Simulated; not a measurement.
**1T-PbI2 bilayer (AA) in a perpendicular field**

Wanted: the out-of-plane response of the 1T-PbI2 bilayer (AA). A positive field points along +c.

Calculated with an electronic-structure code; plane-wave DFT, PBE-D3(BJ), built-in PAW.

## Step 1: Starting point

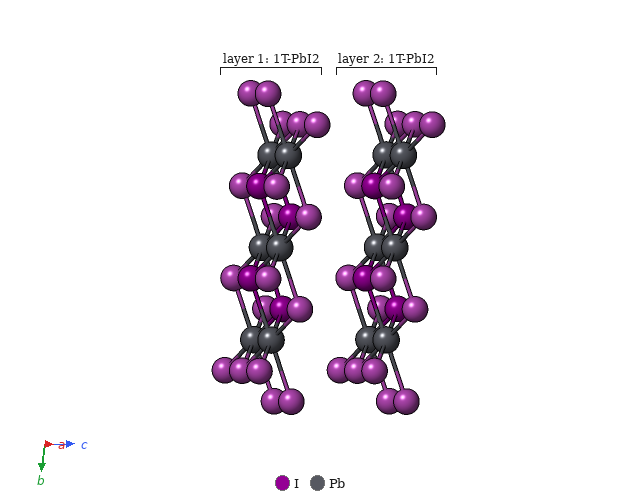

Start, viewed from the side, with the c axis across the page; iodine purple, lead dark grey. 1×2×1 cells are drawn. Some periodic images of atoms are drawn too.

The cell holds 6 atoms: 4 I and 2 Pb. Cell: a = 4.660 Å, b = 4.660 Å, c = 44.778 Å, α = 90.0°, β = 90.0°, γ = 120.0°. Regions: layer 1: 1T-PbI2, 3 atoms (2 I and 1 Pb); layer 2: 1T-PbI2, 3 atoms (2 I and 1 Pb). Vacuum lies along c.

## Step 2: Relaxation

The starting cell is a guess, so the in-plane lattice and the atoms are relaxed first, with the slab cut off from its images along the normal.

Contents of input.yaml:

```yaml
crystal:
  lattice:
    - [4.66, 0.0, 0.0]
    - [-2.33, 4.0356783816, 0.0]
    - [0.0, 0.0, 44.7777087644]
  atoms:
    - { symbol: I, position: [0.6666666667, 0.3333333333, 0.4232016448] }
    - { symbol: Pb, position: [0.0, 0.0, 0.4431764764] }
    - { symbol: I, position: [0.3333333333, 0.6666666667, 0.463151308] }
    - { symbol: I, position: [0.6666666667, 0.3333333333, 0.536848692] }
    - { symbol: Pb, position: [0.0, 0.0, 0.5568235236] }
    - { symbol: I, position: [0.3333333333, 0.6666666667, 0.5767983552] }
  periodic: [true, true, false]
kpoints:
  mp_grid: { grid: [12, 12, 1] }
hamiltonian:
  xc: pbe
  dispersion: d3bj
scf:
  occupations: { method: fermi_dirac, width: 0.05 }
  convergence: { dr2_threshold: 1.0e-09 }
relax:
  f_tol: 0.004
  max_steps: 90
  cell: {}
output:
  write_potential: true
  write_density: true
  volumetric_format: npy
```

Launch:

```
> dft run input.yaml --threads 4 --pin off --max-ram 8192MiB --backend cpu --events-out ev --progress --plain --runs-dir out
```

Numbers of over 12 decimals in the logs are rounded to 6 here.

The log of the run:

```text
Warning: relax.cell: scf.convergence.dr2_threshold = 1e-9 eV is looser than the 2.10631962002e-10 eV advised for a relaxation that steers and ends on the stress (1e-10 eV for each atom of the cell: 6, times the square of relax.cell.stress_2d_tol = 0.05 N/m over 16.9 Å (the atoms' height at the walk's start and 5 Å past either face), 2.962e-2 GPa, over a crystal's default 0.05). What an SCF threshold leaves in a stress goes as its square root, and in the free energy as the threshold itself, and one threshold admits the most on a small cell: [figures from the program's tests cut] Set scf.convergence.dr2_threshold to 2.10631962002e-10 eV or tighter. [rest of the remark cut]
Engine: dft, x86_64-unknown-linux-gnu
Pseudopotentials: kind: paw
Pseudopotential: I, paw, valence charge 17, recommended cutoff 420 eV (normal), I.paw
Pseudopotential: Pb, paw, valence charge 14, recommended cutoff 420 eV (normal), Pb.paw
Functional definition: PBE
  parameter kappa = 0.804
  parameter beta = 0.066725
  exchange = pbe_x(kappa = kappa, mu = beta*pi^2/3)
  correlation = pbe_c(beta = beta)
Crystal: 6 atoms, lattice volume = 842.101 Å³
Basis set: ecut = 420 eV, 16535 PW (Γ), exchange–correlation on 64×64×600 points (8 copies of the dense FFT grid, shifted against one another)
Bands: 58, of which v1, the nominal top of the filled ones, is band 48 counted from 1 (47 counted from 0)
Symmetry: 12 space group operations
Space group: P-3m1 (ITA 164), of the structure as read, at distance tolerance 9.4e-5 Å
k-points: 19 of 144
Non-local potential: I, projectors of the file, l = 0: 2, l = 1: 2, l = 2: 2, l = 3: 2
Non-local potential: Pb, projectors of the file, l = 0: 2, l = 1: 2, l = 2: 2, l = 3: 2
PAW form: soft (Blöchl's): semilocal exchange-correlation on the pseudo side does not see the compensation charge
PAW one-centre angular grid: I, 590 points (default); XC on 64 Gauss nodes
PAW one-centre angular grid: Pb, 590 points (default); XC on 64 Gauss nodes
Initial density: superposition of atomic densities (neutral atoms: chi_scale 0, normalization atom), corrected by the library's trained network
Initial wavefunctions: pseudopotential atomic-orbital guess
Functional: x = pbe(κ = 0.804, μ = 0.219515), c = pbe(β = 0.066725)
SCF iter   1: F=—  HF=-53862.605996 eV  |F-HF|=—  |Δ(HF+E_count)|=         —  Δρ=1.19e-3  dr2=3.24e-2  ethr=1.77e-3  ⟨swp⟩=19.6  Hψ=8100  notcnv=0  defer=14
preconditioner: auto → Resta (q_TF=auto, 1.900 Å⁻¹)  ε∞=1.5  [insulator: Δε(μ)=1.223 eV  Ē_g=14.053 eV  σ=0.050 eV  W_gap=1.00  n_scr=116 (ndim 8)  ℏωp=9.6 eV  f_vac=0.762  D(μ)=0.00/eV (n_scr^D=0)  ε∞_Penn≈1.5  vacuum switching on, ρ_ref=1.4e-2 e/Å³]
SCF iter   2: F=—  HF=-53862.608823 eV  |F-HF|=—  |Δ(HF+E_count)|=   2.83e-3  Δρ=7.21e-4  dr2=1.40e-2  ethr=3.38e-5  ⟨swp⟩=4.2  Hψ=2947  notcnv=0  defer=67
SCF iter   3: F=—  HF=-53862.608184 eV  |F-HF|=—  |Δ(HF+E_count)|=   6.39e-4  Δρ=4.14e-4  dr2=4.74e-3  ethr=1.46e-5  ⟨swp⟩=3.4  Hψ=2062  notcnv=0  defer=67
SCF iter   4: F=—  HF=-53862.608262 eV  |F-HF|=—  |Δ(HF+E_count)|=   7.73e-5  Δρ=2.05e-4  dr2=6.19e-4  ethr=4.94e-6  ⟨swp⟩=2.7  Hψ=1542  notcnv=0  defer=67
SCF iter   5: F=—  HF=-53862.608690 eV  |F-HF|=—  |Δ(HF+E_count)|=   4.28e-4  Δρ=6.56e-5  dr2=4.36e-5  ethr=6.45e-7  ⟨swp⟩=3.5  Hψ=2251  notcnv=0  defer=67
SCF iter   6: F=—  HF=-53862.608761 eV  |F-HF|=—  |Δ(HF+E_count)|=   7.14e-5  Δρ=1.92e-5  dr2=4.03e-6  ethr=4.55e-8  ⟨swp⟩=3.9  Hψ=2581  notcnv=0  defer=67
SCF iter   7: F=—  HF=-53862.608790 eV  |F-HF|=—  |Δ(HF+E_count)|=   2.91e-5  Δρ=3.96e-6  dr2=1.71e-7  ethr=4.20e-9  ⟨swp⟩=3.1  Hψ=2071  notcnv=0  defer=70
SCF iter   8: F=—  HF=-53862.608790 eV  |F-HF|=—  |Δ(HF+E_count)|=   1.25e-7  Δρ=1.44e-6  dr2=1.24e-8  ethr=1.79e-10  ⟨swp⟩=3.4  Hψ=2427  notcnv=0  defer=71
SCF iter   9: F=—  HF=-53862.608790 eV  |F-HF|=—  |Δ(HF+E_count)|=   4.52e-8  Δρ=6.68e-7  dr2=2.80e-9  ethr=1.29e-11  ⟨swp⟩=3.1  Hψ=2335  notcnv=0  defer=71
SCF iter  10: F=-53862.608790 eV  HF=-53862.608790 eV  |F-HF|=4.22e-10  |Δ(HF+E_count)|=  3.13e-10  Δρ=1.21e-7  dr2=8.23e-11  ethr=1.04e-12  ⟨swp⟩=12.7  Hψ=8262  notcnv=0
SCF 1 converged in 10 iterations: F = -53862.608790 eV  dr2 = 8.23e-11
  greatest PAW one-centre occupation: 0.999 electrons in one spin orbital (limit 2), on the I atom at site 3 (counted from 0), in its partial waves of l = 2
relax step   1: F+E_penalty+E_count = -53862.60879041 eV  Δ(F+E_penalty+E_count) = +0.000e0 eV  max|allowed force component| = 4.158e0 eV/Å  Δτ_max = 0.0000 Å  P = +33.302 N/m  Ω = 842.101 Å³  fix = [c, alpha, beta]  reactions: c +0.000 N/m  (10 SCF iters, accepted)
Crystal: 6 atoms, lattice volume = 877.505 Å³
Basis set: ecut = 420 eV, 16991 PW (Γ), exchange–correlation on 64×64×600 points (8 copies of the dense FFT grid, shifted against one another)
Initial density: handed on by an earlier stage of this run
Initial wavefunctions: those handed on with the density
iter 1 solved again at ethr=6.48e-5 eV; its pass at ethr=3.10e-3 eV (dr2=6.22e-2 eV) is discarded
SCF iter   1: F=—  HF=-53866.472241 eV  |F-HF|=—  |Δ(HF+E_count)|=         —  Δρ=1.76e-3  dr2=6.41e-2  ethr=6.48e-5  ⟨swp⟩=4.7  Hψ=8045  notcnv=0
preconditioner: auto → Resta (q_TF=auto, 1.887 Å⁻¹)  ε∞=1.5  [insulator: Δε(μ)=1.395 eV  Ē_g=13.738 eV  σ=0.050 eV  W_gap=1.00  n_scr=116 (ndim 8)  ℏωp=9.4 eV  f_vac=0.757  D(μ)=0.00/eV (n_scr^D=0)  ε∞_Penn≈1.5  vacuum switching on, ρ_ref=1.4e-2 e/Å³]
SCF iter   2: F=—  HF=-53866.455858 eV  |F-HF|=—  |Δ(HF+E_count)|=   1.64e-2  Δρ=8.22e-4  dr2=5.51e-3  ethr=6.48e-5  ⟨swp⟩=4.3  Hψ=2222  notcnv=0  defer=8
SCF iter   3: F=—  HF=-53866.456287 eV  |F-HF|=—  |Δ(HF+E_count)|=   4.29e-4  Δρ=4.24e-4  dr2=4.01e-3  ethr=5.74e-6  ⟨swp⟩=3.6  Hψ=2234  notcnv=0  defer=8
SCF iter   4: F=—  HF=-53866.456127 eV  |F-HF|=—  |Δ(HF+E_count)|=   1.61e-4  Δρ=2.33e-4  dr2=1.39e-3  ethr=4.18e-6  ⟨swp⟩=2.6  Hψ=1680  notcnv=0  defer=8
SCF iter   5: F=—  HF=-53866.456067 eV  |F-HF|=—  |Δ(HF+E_count)|=   5.94e-5  Δρ=9.70e-5  dr2=1.70e-4  ethr=1.45e-6  ⟨swp⟩=2.2  Hψ=1508  notcnv=0  defer=8
SCF iter   6: F=—  HF=-53866.456071 eV  |F-HF|=—  |Δ(HF+E_count)|=   3.43e-6  Δρ=2.14e-5  dr2=5.83e-6  ethr=1.77e-7  ⟨swp⟩=2.9  Hψ=1768  notcnv=0  defer=8
SCF iter   7: F=—  HF=-53866.456110 eV  |F-HF|=—  |Δ(HF+E_count)|=   3.98e-5  Δρ=6.40e-6  dr2=2.14e-7  ethr=6.07e-9  ⟨swp⟩=3.3  Hψ=2200  notcnv=0  defer=10
SCF iter   8: F=—  HF=-53866.456110 eV  |F-HF|=—  |Δ(HF+E_count)|=   6.93e-8  Δρ=2.93e-6  dr2=5.39e-8  ethr=2.23e-10  ⟨swp⟩=3.0  Hψ=2296  notcnv=0  defer=10
[...]
relax step   8: F+E_penalty+E_count = -53869.81958605 eV  Δ(F+E_penalty+E_count) = -1.103e-1 eV  max|allowed force component| = 9.132e-2 eV/Å  Δτ_max = 0.2000 Å  P = -0.616 N/m  Ω = 883.559 Å³  energy of the carried Pulay correction = -1.450e-3 eV  fix = [c, alpha, beta]  reactions: c -0.000 N/m  (9 SCF iters, accepted)
relax step   9: F+E_penalty+E_count = -53869.90086844 eV  Δ(F+E_penalty+E_count) = -8.128e-2 eV  max|allowed force component| = 7.112e-2 eV/Å  Δτ_max = 0.1951 Å  P = -0.408 N/m  Ω = 853.150 Å³  energy of the carried Pulay correction = -3.933e-4 eV  fix = [c, alpha, beta]  reactions: c -0.000 N/m  (9 SCF iters, accepted)
relax step  10: F+E_penalty+E_count = -53869.94960719 eV  Δ(F+E_penalty+E_count) = -4.874e-2 eV  max|allowed force component| = 3.633e-2 eV/Å  Δτ_max = 0.1948 Å  P = -0.159 N/m  Ω = 824.351 Å³  energy of the carried Pulay correction = +6.429e-4 eV  fix = [c, alpha, beta]  reactions: c -0.000 N/m  (10 SCF iters, accepted)
relax step  11: F+E_penalty+E_count = -53869.96570274 eV  Δ(F+E_penalty+E_count) = -1.610e-2 eV  max|allowed force component| = 2.242e-2 eV/Å  Δτ_max = 0.1866 Å  P = +0.145 N/m  Ω = 799.488 Å³  energy of the carried Pulay correction = +1.567e-3 eV  fix = [c, alpha, beta]  reactions: c +0.000 N/m  (10 SCF iters, accepted)
relax step  12: F+E_penalty+E_count = -53869.96659372 eV  Δ(F+E_penalty+E_count) = -8.910e-4 eV  max|allowed force component| = 6.150e-3 eV/Å  Δτ_max = 0.0363 Å  P = -0.052 N/m  Ω = 805.576 Å³  energy of the carried Pulay correction = +1.338e-3 eV  fix = [c, alpha, beta]  reactions: c -0.000 N/m  (9 SCF iters, accepted)
relax step  13: F+E_penalty+E_count = -53869.96670286 eV  Δ(F+E_penalty+E_count) = -1.091e-4 eV  max|allowed force component| = 1.143e-3 eV/Å  Δτ_max = 0.0038 Å  P = -0.002 N/m  Ω = 804.358 Å³  energy of the carried Pulay correction = +1.384e-3 eV  fix = [c, alpha, beta]  reactions: c -0.000 N/m  (7 SCF iters, accepted)
Initial wavefunctions: pseudopotential atomic-orbital guess (no wavefunctions were taken with the density)
iter 1 solved again at ethr=1.23e-6 eV; its pass at ethr=3.10e-3 eV (dr2=1.18e-3 eV) is discarded
SCF iter   1: F=—  HF=-53869.965448 eV  |F-HF|=—  |Δ(HF+E_count)|=         —  Δρ=2.42e-5  dr2=9.12e-7  ethr=1.23e-6  ⟨swp⟩=4.9  Hψ=10212  notcnv=0
eigensolver tolerance schedule: the retry pair's looser diagonalisation over-reported the residual by 1295.53 of it (diagonalisation noise at 1.06 of the residual, at the tolerance the schedule requests for it); recorded, not acted on — ethr = c·dr2/N_el stays at c = 1.0e-1
preconditioner: auto → Resta (q_TF=auto, 1.914 Å⁻¹)  ε∞=1.5  [insulator: Δε(μ)=2.446 eV  Ē_g=13.269 eV  σ=0.050 eV  W_gap=1.00  n_scr=116 (ndim 8)  ℏωp=9.8 eV  f_vac=0.681  D(μ)=0.00/eV (n_scr^D=0)  ε∞_Penn≈1.5  vacuum switching on, ρ_ref=1.3e-2 e/Å³]
SCF iter   2: F=—  HF=-53869.965517 eV  |F-HF|=—  |Δ(HF+E_count)|=   6.87e-5  Δρ=1.16e-5  dr2=1.91e-7  ethr=9.50e-10  ⟨swp⟩=4.3  Hψ=3260  notcnv=0
SCF iter   3: F=—  HF=-53869.965517 eV  |F-HF|=—  |Δ(HF+E_count)|=   2.37e-7  Δρ=2.97e-6  dr2=7.51e-8  ethr=1.99e-10  ⟨swp⟩=2.8  Hψ=2147  notcnv=0
SCF iter   4: F=—  HF=-53869.965517 eV  |F-HF|=—  |Δ(HF+E_count)|=  7.28e-12  Δρ=9.32e-7  dr2=1.28e-8  ethr=7.82e-11  ⟨swp⟩=3.7  Hψ=2316  notcnv=0
SCF iter   5: F=—  HF=-53869.965517 eV  |F-HF|=—  |Δ(HF+E_count)|=   1.41e-9  Δρ=3.84e-7  dr2=9.46e-9  ethr=1.34e-11  ⟨swp⟩=3.3  Hψ=1920  notcnv=0
SCF iter   6: F=-53869.965517 eV  HF=-53869.965517 eV  |F-HF|=1.46e-11  |Δ(HF+E_count)|=   1.08e-9  Δρ=1.51e-7  dr2=2.25e-10  ethr=1.04e-12  ⟨swp⟩=14.7  Hψ=8037  notcnv=0
SCF 14 converged in 6 iterations: F = -53869.965517 eV  dr2 = 2.25e-10
relax step  14: F+E_penalty+E_count = -53869.96551707 eV  Δ(F+E_penalty+E_count) = +1.186e-3 eV  max|allowed force component| = 1.135e-3 eV/Å  Δτ_max = 0.0000 Å  P = -0.007 N/m  Ω = 804.358 Å³  fix = [c, alpha, beta]  reactions: c -0.000 N/m  stress off target by 7.20e-3 N/m on what of the cell is left free  SCF on the basis re-selected at this cell (its energy is not comparable with the rows above)  (6 SCF iters)
basis re-selected at this cell: Δ(F+E_penalty+E_count) = +1.186e-3 eV, ΔP = -0.005 N/m vs the last step (what re-selecting the basis moved, of the pressure what is left beyond the Pulay correction that the steps carried, after the strain that the cell walked since its last selection, with what the two solves' SCF thresholds leave and, on support functions, any second-order correction that the steps lacked; it is no m [...]
WARN: The output density's exchange-correlation potential varies sharply where the density is thin. Do not read a vacuum level from v_tot or v_xc, or from such a field of the output density. On a cell that repeats whose density bears no net charge and no dipole along the vacuum's axis use v_es (v_loc + v_h of the components); under efield.dipole_correction with no amplitude use v_es + v_field, which holds any externa [...]
SCF converged after 6 iterations
Free energy (F): -53869.965517 eV
Harris-Foulkes:  -53869.965517 eV  (|F-HF|=1.46e-11)
Internal energy: -53869.965517 eV  (E = F + TS)
E sigma→0 (E₀):  -53869.965517 eV
Fermi energy:    -4.954543 eV
--- Per-component energies (eV) ---
  E_band       = -2821.812387
  E_kinetic    = 1326.857889
  E_local      = -322761.115451  (includes V_loc(G=0)·N_el)
  E_nonlocal   = 336.005943
  E_hartree    = 160689.617986
  E_xc         = -953.623900
  E_vxc        = -778.277023  (∫ρ·V_xc dr)
  E_paw        = -40069.679500  (= ΣΔE_a)
  E_vpaw       = -2324.515893  (= ΣTr[D̂ρ^β])
  E_aug_tail   = 0.000094  (compensation charges beyond the density's cutoff)
  E_ewald      = 147563.519856
  E_disp       = -1.548435  (pairwise vdW)
  E_smearing   = -0.000000  (= −TS)
  E_closure    = -0.000000  (closes the sum)
  Σ components = -53869.965517   (vs F -53869.965517, Δ=0.00e0)
--- Forces (eV/Å), atoms counted from 1 ---
  atom   1  I      0.00000000     0.00000000    -0.00075778
  atom   2  Pb     0.00000000    -0.00000000     0.00058034
  atom   3  I     -0.00000000    -0.00000000     0.00113460
  atom   4  I      0.00000000     0.00000000    -0.00113460
  atom   5  Pb     0.00000000     0.00000000    -0.00058034
  atom   6  I     -0.00000000    -0.00000000     0.00075778
  max |Σ_I F_I| component: 1.08e-19 eV/Å
--- 2D stress c σ (N/m, compression-positive) ---
       -0.007197       0.000000      -0.000000
       -0.000000      -0.007197       0.000000
       -0.000000       0.000000      -0.000000
  P = ½ c Tr σ = -0.0072 N/m
--- Band table (eV; the first three rows and the last of 19) ---
  k-point 0: bands = [... 44 lower, -6.8955, -6.8378, -6.8378, -6.2816, -3.8097, -3.6667, -2.8903, -2.8903, ... 6 higher]
  k-point 1: bands = [... 44 lower, -6.9104, -6.8160, -6.5499, -6.2556, -3.5897, -3.4848, -2.9144, -2.8285, ... 6 higher]
  k-point 2: bands = [... 44 lower, -6.9324, -6.8090, -6.4087, -6.2770, -3.3546, -3.1604, -2.8130, -2.6772, ... 6 higher]
  k-point 18: bands = [... 44 lower, -7.0693, -7.0693, -6.7054, -6.3810, -2.6784, -2.6784, -2.2105, -2.2105, ... 6 higher]
  ° read free of the cell's end (the report's vacuum.weakly_bound_levels)
--- Relaxed structure (13 steps of the walk, 13 accepted, 1 SCFs on fresh bases) ---
  F+E_penalty+E_count = -53869.96551707 eV   max|allowed force component| = 1.135e-3 eV/Å   (the final SCF, on the basis selected at the relaxed cell)
  cell:  # Å, volume = 804.3579 Å³
    - [4.554371, 0.0, 0]
    - [-2.277186, 3.944201, 0]
    - [0, 0, 44.7777087644]
  atoms:
    - { symbol: I, position: [0.666667, 0.333333, 0.379310] }
    - { symbol: Pb, position: [-2.6387336244518228e-17, 0, 0.421755] }
    - { symbol: I, position: [0.333333, 0.666667, 0.464075] }
    - { symbol: I, position: [0.666667, 0.333333, 0.535925] }
    - { symbol: Pb, position: [2.6387336244518225e-17, 0, 0.578245] }
    - { symbol: I, position: [0.333333, 0.666667, 0.620690] }
```

The job ended after 10 min (4 threads of Intel Xeon at 2.50GHz (Skylake/Cascade Lake), shared host; peak memory 1.9 GiB; 29 min of CPU time).

Step by step:

```csv
step,energy less that of the first step (eV),largest force component (eV/Å),volume (Å³)
1,0.0000,4.1580,842.10
2,-3.8473,2.6062,877.50
3,-5.6361,1.6283,897.93
4,-6.4533,0.9287,913.44
5,-6.8025,0.4825,924.48
6,-6.9811,0.2444,926.89
7,-7.1005,0.1249,916.82
8,-7.2108,0.0913,883.56
9,-7.2921,0.0711,853.15
10,-7.3408,0.0363,824.35
11,-7.3569,0.0224,799.49
12,-7.3578,0.0062,805.58
13,-7.3579,0.0011,804.36
14*,-7.3567,0.0011,804.36
```

Relaxation steps marked * repeat the geometry before them on a plane-wave basis chosen anew for their cell, so energy and pressure can jump there.

The run keeps the 12 symmetry operations that it works with, so distortions that break them were not tested.

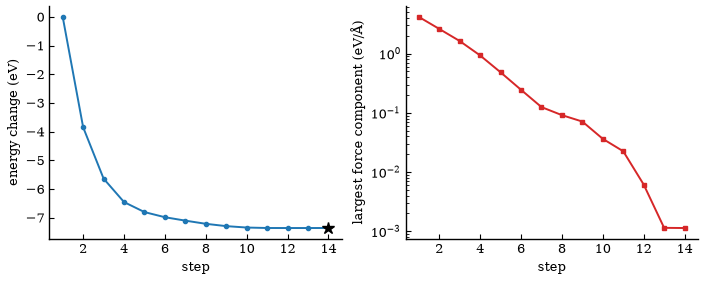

Energy and largest force along the relaxation. Stars mark steps on a basis chosen anew.

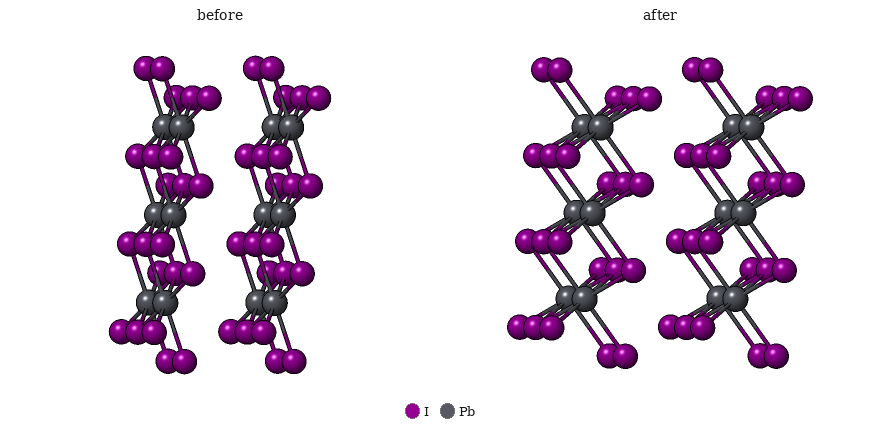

Before and after, at one scale.

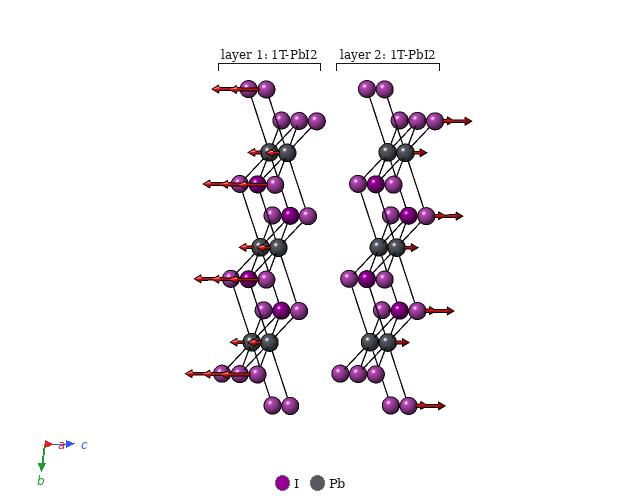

Displacements in the relaxation, scaled, measured against the changing cell; the longest in the cell stands for 1.97 Å. 1×2×1 cells are drawn. Some periodic images of atoms are drawn too.

```csv
cell as run,before,after,change
a (Å),4.660,4.554,-2.3 %
b (Å),4.660,4.554,-2.3 %
```

The atoms that moved most (Å, along periodic axes as changes of fractional coordinates times the final cell, across vacuum about the mean position):

```csv
atom,dx,dy,dz,length
I1,0.000,0.000,-1.965,1.965
I6,0.000,0.000,1.965,1.965
Pb5,0.000,0.000,0.959,0.959
Pb2,0.000,0.000,-0.959,0.959
I3,0.000,0.000,0.041,0.041
I4,0.000,0.000,-0.041,0.041
```

The relaxed structure:

```xyz
6
Lattice="4.5544 0.0000 0.0000 -2.2772 3.9442 0.0000 0.0000 0.0000 44.7777" Properties=species:S:1:pos:R:3
I     2.2772    1.3147   16.9846
Pb    0.0000    0.0000   18.8852
I     0.0000    2.6295   20.7802
I     2.2772    1.3147   23.9975
Pb    0.0000    0.0000   25.8925
I     0.0000    2.6295   27.7931
```

Numbers from this step:

| Property | Result |
| --- | --- |
| gap on the k-mesh | 2.446 eV |

The lattice constant a goes from 4.660 to 4.554 Å.

[end of part 1 of 2]

[Logs are printed without paths, hosts, clocks, repeated set-up lines and the standing remarks that a program may print on its own settings, such as how far it seeks lower states.]

[Hosts, paths, dates, database ids (printed as entryN), source tags and the programs' standing remarks are cut or masked in the printed files.]

[Maps of the electrostatic potential energy from the program leave out the sawtooth potential of an applied field or a dipole correction, so their vacuum need not be flat; planar profiles and work functions include it.]
